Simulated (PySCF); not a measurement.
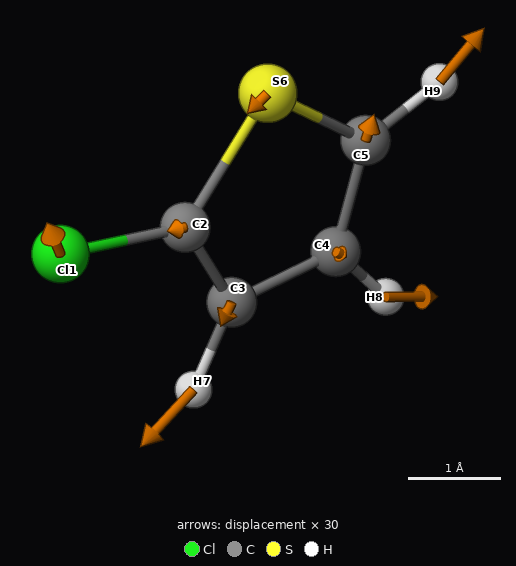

This is a relaxation of C4H3ClS. The starting structure is drawn; orange arrows show the displacements, magnified 30 times. The two geometries are superimposed by the best rigid fit.

A ball-and-stick model, seen from a free direction.

The start comes from GFN2-xTB.

Theory: PBE0-D3(BJ)/def2-SVP geometry optimisation, gas phase (PySCF 2.14.0, density-fitted response routines). 

### Atoms of which element are displaced furthest, and by how much?

Hydrogen: up to 0.029 Å, against 0.018 Å for chlorine.

### Describe the change and its energy.

The atom that moves furthest after the best rigid fit is H7 (0.029 Å). Largest moves by element: H 0.029 Å, Cl 0.018 Å, C 0.011 Å, S 0.011 Å. Near-neighbour distances that change, for instance: C3–H7 1.074 → 1.090 Å, C2–C3 1.359 → 1.370 Å, C3–C4 1.414 → 1.424 Å, C2–S6 1.734 → 1.728 Å. Over 4 geometry steps the energy falls by 2.71 kJ/mol. The largest force component goes from 0.63 to 0.023 eV/Å. The run took of the order of 14 core-seconds on a shared host.
